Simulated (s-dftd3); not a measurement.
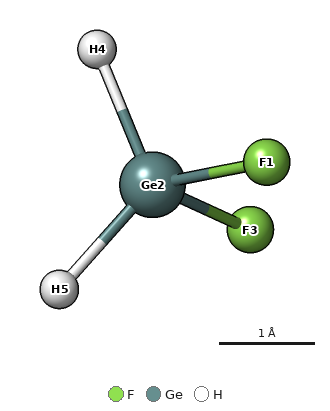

*The structure as given in the input (ball-and-stick view, seen at a tilt; atoms are numbered from 1 in the order of the input). Sticks mark near contacts.*

Bond lengths as drawn: F–Ge 1.71 to 1.73 Å and Ge–H 1.52 to 1.56 Å.

## Dispersion calculation of GeH$_{2}$F$_{2}$

System: GeH$_{2}$F$_{2}$, SMILES [F][GeH2][F].
Method: D3 (revdodblyp) (s-dftd3 1.4.0).

The atoms were displaced at random from an optimised geometry.

Output:
```
-----------------------------------
 s i m p l e   D F T - D 3  v1.4.0
-----------------------------------

Rational (Becke-Johnson) damping: revdodblyp-D3(BJ)-ATM
---------------------
  s6         0.6145
  s8         0.0000
  s9         1.0000
  a1         0.0000
  a2         5.2000
 alp        14.0000
--------------------

Atomic radii (in Angstrom):
-------------------------------------------
   Z          R(cov)     R(vdw)      r4/r2
-------------------------------------------
   9 F        0.8533     1.1498     1.2638
  32 Ge       1.4533     1.9309     2.9321
   1 H        0.4267     1.0912     1.0622
-------------------------------------------

Atomic reference systems (in atomic units):
----------------------------------------------------------------------------
   Z        #      CN    C6(AA)   #      CN    C6(AA)   #      CN    C6(AA)
----------------------------------------------------------------------------
   9 F      1  0.0000    9.6916   2  0.9982    7.1341
  32 Ge     1  0.0000  363.5474   2  0.9434  316.8521   3  1.9447  286.6545
            4  2.9186  229.9498   5  3.8972  180.2912
   1 H      1  0.9118    3.0267   2  0.0000    7.5916
----------------------------------------------------------------------------

Dispersion properties (in atomic units):
--------------------------------------------------------
     #    Z                CN       C6(AA)       C8(AA)
--------------------------------------------------------
     1    9 F          0.9997       7.1753     122.7780
     2   32 Ge         3.9330     181.0312   16673.4518
     3    9 F          1.0006       7.1750     122.7731
     4    1 H          0.9640       3.1094      37.5875
     5    1 H          0.9785       3.1012      37.4890
--------------------------------------------------------

Dispersion energy:      -3.7459749591044E-03 Eh

[Info] Writing Dispersion energy to '.EDISP'
[Info] JSON dump of results written to 'dftd3.json'
```

This output came from the following input.

Input (mol.sdf):
```

     RDKit          3D

  5  4  0  0  0  0  0  0  0  0999 V2000
   -0.6387    0.2195    1.4030 F   0  0  0  0  0  0  0  0  0  0  0  0
    0.1378   -0.0735   -0.1138 Ge  0  0  0  0  0  4  0  0  0  0  0  0
   -1.0292    0.6449   -1.1392 F   0  0  0  0  0  0  0  0  0  0  0  0
    0.1261   -1.6270   -0.2630 H   0  0  0  0  0  0  0  0  0  0  0  0
    1.4820    0.6274   -0.2185 H   0  0  0  0  0  0  0  0  0  0  0  0
  2  1  1  0
  3  2  1  0
  4  2  1  0
  5  2  1  0
M  END
$$$$
```

Launch command:
```bash
s-dftd3 mol.sdf --bj revdodblyp --atm --property --json
```

Key numbers:

```tsv
quantity	value
outcome	converged
dispersion energy	−0.003746 hartree
hardware	1 thread of AMD EPYC (Zen 5), 128 GiB of memory available, shared host
peak memory	0.07 GiB
```

Notes:

Settings chosen away from the usual ones: atm; damping; grad; pair; prop.

The s-dftd3 run behind this (5 atoms in its input) took 0.02 s (wall time) on one thread of AMD EPYC 9R45 (Zen 5). The machine was shared, so the time is rough.
